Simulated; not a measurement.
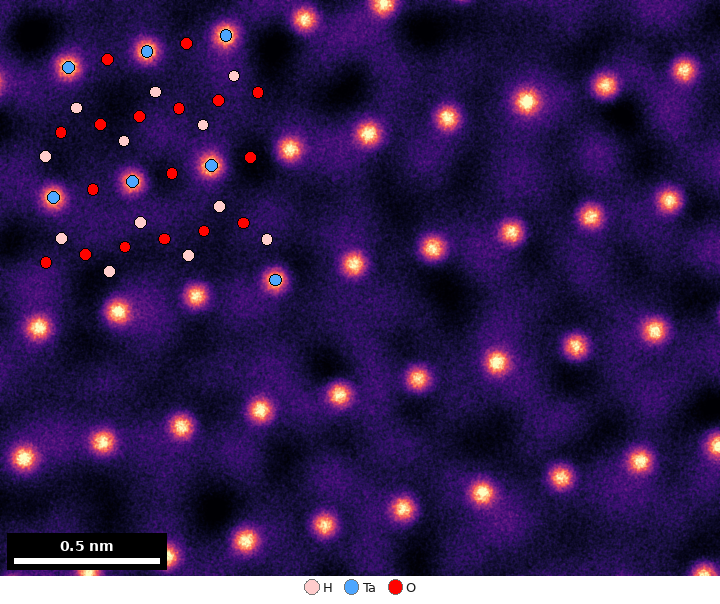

Z-contrast image of TaH2O3 (P6/mmm, No. 191) along [101]. Simulated incoherent Z contrast: every atom adds Z^1.8 spread by a probe of 0.65 Å full width; channelling and multiple scattering are left out. The probe carries 25 % of its weight in a tail 2.5 times as wide. Shot noise and the speckle of an amorphous layer were added. Model: coordinates from a relaxation (final pressure about -34 GPa) with the program, DFT, PAW plane waves, pbe; the starting structure was generated, so it need not be a known form of this composition.

Coloured dots in one corner mark the columns of the model.

Describe what the image shows.

Answer. The columns repeat on a centred rectangular net of 2.77 × 8.60 Å (plane group c2mm). The brightest columns hold 1 Ta per repeat. The O and H columns make no clear peak of their own: they are too faint or too near a brighter column. The shortest distance between visible columns is 2.77 Å in projection (between Ta columns). Along the beam the structure repeats every 5.98 Å (by the cell; the image doesn't show it).

The run behind this (6 atoms in its input) took 24 s on 2 threads of Arm Neoverse N1. Command: `dft run input.yaml --threads 2 --pin off --max-ram 2560MiB --backend cpu --events-out ev --progress --plain --runs-dir out`. The host was shared with other jobs. The program was a development build.
